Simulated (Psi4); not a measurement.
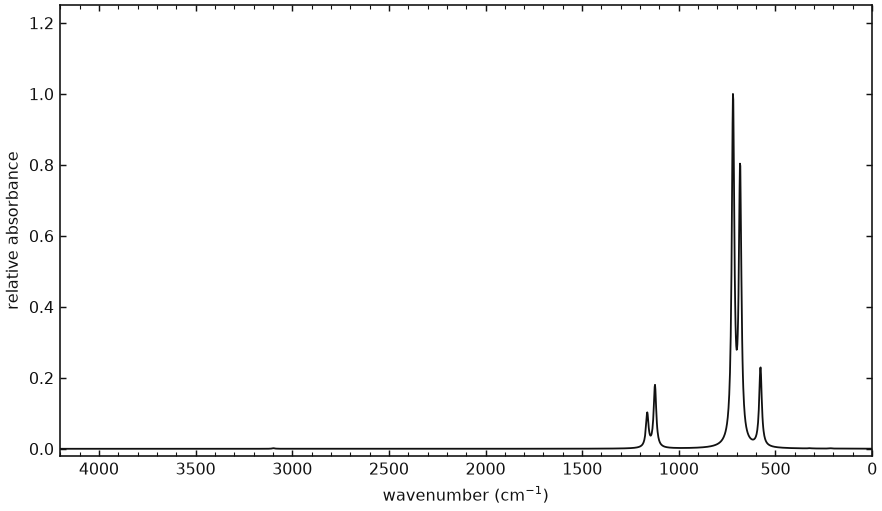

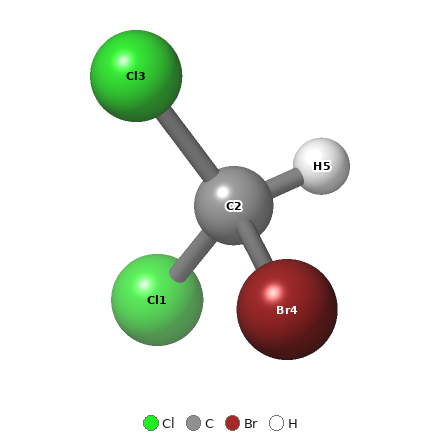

Infrared spectrum of CHBrCl₂, SMILES ClC(Cl)Br. Unscaled harmonic wavenumbers and double-harmonic intensities, PBE/cc-pVDZ (dispersion D4) with Psi4, at a geometry relaxed at this level, isolated molecule. Lorentzian lines of 16 cm⁻¹ full width. Close modes add up in the curve.

**Which lines are the most intense?**

719.5 cm⁻¹ (181.6 km/mol), 682.9 cm⁻¹ (143.3 km/mol) and 577.6 cm⁻¹ (41.9 km/mol).

**Which is the highest mode?**

3096.7 cm⁻¹ (0.3 km/mol), a very weak line.

**List the modes.**

```csv
cm⁻¹,km/mol
206.7,0.0
212.9,0.2
321.4,0.2
577.6,41.9
682.9,143.3
719.5,181.6
1123.4,33.0
1163.3,17.8
3096.7,0.3
```

Known limits of this run: double-zeta basis.

Run time: the Psi4 run behind this (5 atoms in its input) took 4.5 min of wall time on one thread of Intel Xeon at 2.6 GHz (Ice Lake). The command was `psi4 chbrcl2.dat chbrcl2.out -n 1`. The host was shared with other jobs, which can slow a run.
